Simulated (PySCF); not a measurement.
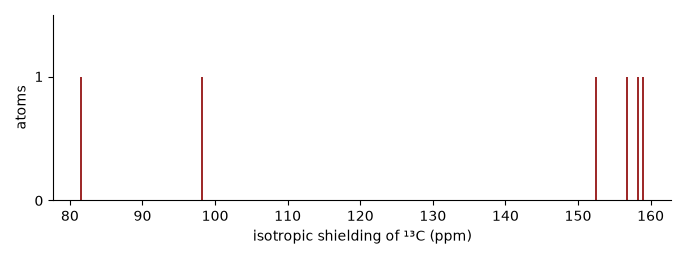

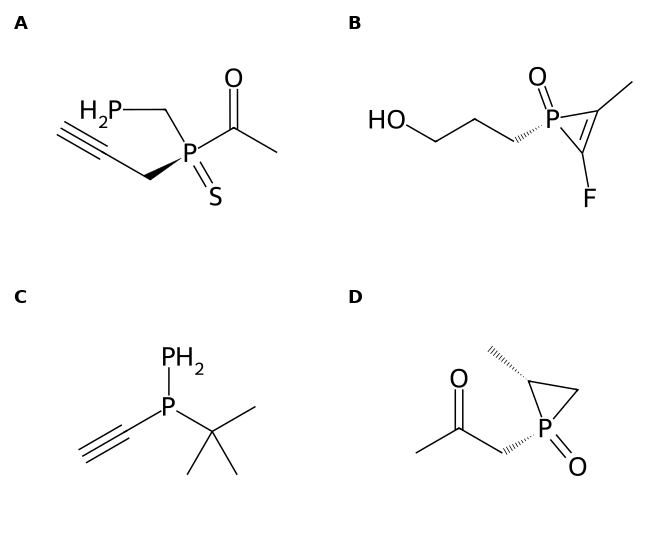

The sticks are computed shieldings of one of the molecules, for one fixed geometry (GFN2-xTB) with near-equal lines merged to their mean. Low shielding means a high chemical shift. Method: GIAO PBE0/pcSseg-1 NMR shielding, non-relativistic, gas phase (PySCF 2.14.0).

> Which molecule gives this pattern?

C, `C#CP(P)C(C)(C)C`. Its 6 C atoms give lines at 81.6, 98.2, 152.4, 156.7, 158.3, 159.0 ppm.

The geometry is semi-empirical. Around P such bond lengths and angles can be off by a tenth of an ångström or more and by several degrees, and values that hang on the shape move with them.

Timing: 4 timed runs behind this (PBE0/pcSseg-1 NMR shielding; inputs of 20 atoms) needed 39 to 84 s of wall time each, on one thread of Arm Neoverse V1. The hosts were shared with other jobs, which can slow a run.
